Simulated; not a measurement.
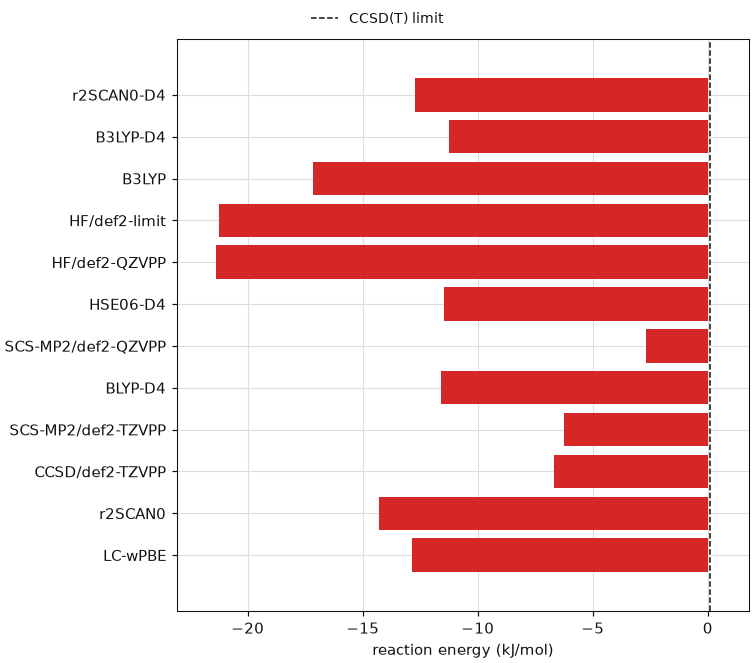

Electronic reaction energy of C₄H₆F₄ (FCC(F)CC(F)F) + H₂O (O) → CH₂F₂O (OC(F)F) + C₃H₆F₂ (CC(F)CF) (SMILES in brackets) at several levels (functionals in def2-TZVPP unless a basis is named), isolated molecules at PBE0-D4 triple-zeta geometries, minima by their frequencies, no zero-point or thermal terms. The line is frozen-core CCSD(T) at the basis limit (MP2 extrapolated from triple and quadruple zeta, plus CCSD(T) less MP2 in a smaller set). No dispersion term is added to B3LYP, r2SCAN0 and LC-wPBE. The distance of SCS-MP2/def2-QZVPP, SCS-MP2/def2-TZVPP and CCSD/def2-TZVPP to the limit includes basis error. The limit lies 5.9 kJ/mol from CCSD(T)/def2-TZVPP, so the line itself is uncertain by a part of that.

What do zero-point energy and temperature add?

Answer. Zero-point change 5.0 kJ/mol; at 298.15 K and 1 bar the CCSD(T) limit plus thermal terms gives an enthalpy of reaction of 1.1 and a free energy of −3.9 kJ/mol (harmonic PBE0-D4 modes, ideal gas).

What range do the values span, the line included?

Answer. From −21.4 kJ/mol (HF/def2-QZVPP) to 0.1 kJ/mol (CCSD(T) limit).

Known limits of this run: one conformer of each flexible molecule.
